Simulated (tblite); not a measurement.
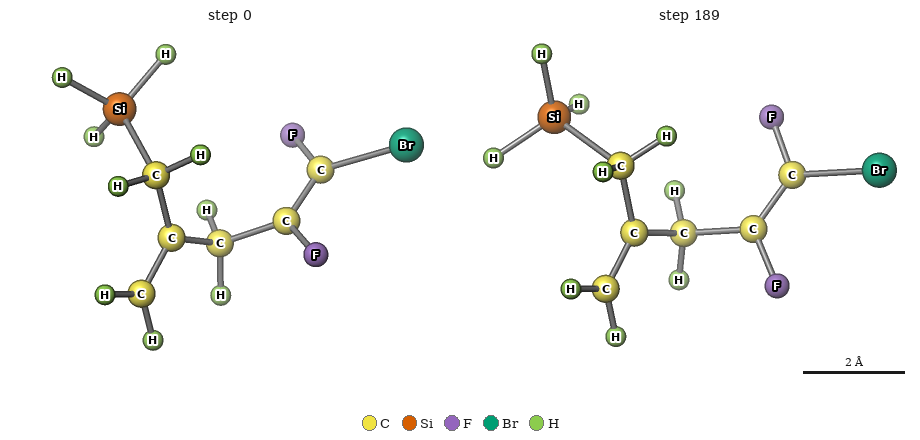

The structure of C$_{6}$H$_{9}$BrF$_{2}$Si before (left) and after (right) a relaxation, at one scale.

A ball-and-stick model, seen at a tilt.

Method: tblite 0.8.0, GFN2-xTB geometry optimisation, gas phase. 

### Describe what moved and what it gained.

After 189 geometry steps the energy has fallen by 10.3 kcal/mol. The largest move after the best rigid fit is that of an H atom, 1.75 Å. By element the largest moves are H 1.75 Å, F 1.12 Å, Br 0.75 Å, C 0.55 Å, Si 0.53 Å. Among the contacts that change: C–C 1.471 → 1.516 Å, C–Si 1.871 → 1.914 Å, C–F 1.372 → 1.338 Å, Br–C 1.921 → 1.887 Å. Bond angles that change, for instance: C–C–C 124.7° → 115.6°, F–C–Br 121.3° → 113.4°, C–C–C 117.5° → 123.6°. Among other motions, groups turn about C–Si by about 40°, C–C by about 25°.

Run time: the GFN2-xTB geometry optimisation behind this (19 atoms in its input) needed 3.5 s of wall time on one thread of Arm Neoverse N1, with a peak memory of 0.18 GiB. The host was shared with other jobs.
